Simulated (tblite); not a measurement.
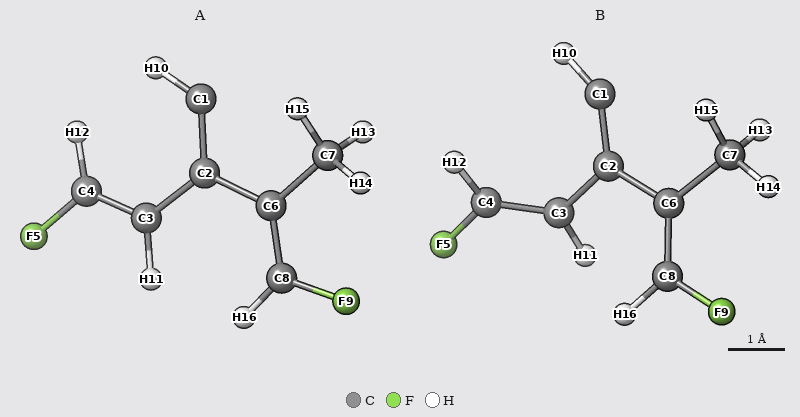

Two geometries of C₇H₇F₂ (multiplicity 2), drawn at one scale. One is the start of a relaxation, the other its converged end. Style: ball-and-stick. Shown at a tilt.

Theory: GFN2-xTB geometry optimisation, gas phase in tblite. 

Which geometry has the lower energy?

Answer. Structure B is the relaxed one. After 129 geometry steps the energy has fallen by 10.3 kcal/mol. H11 moves most after the best rigid fit: 1.14 Å. Largest moves by element: H 1.14 Å, F 0.55 Å, C 0.38 Å. Among the contacts that change: C1–C2 1.338 → 1.309 Å, C8–F9 1.373 → 1.346 Å, C7–H15 1.114 → 1.089 Å, C3–H11 1.104 → 1.081 Å. Among the angles between lasting bonds that change: C2–C1–H10 123.3° → 138.2°, F9–C8–H16 120.6° → 111.6°, C1–C2–C6 115.0° → 121.9°. Groups turn about C2–C3 by about 45°. Cost: 0.69 s on 1 thread of Arm Neoverse V2, with other jobs on the host.
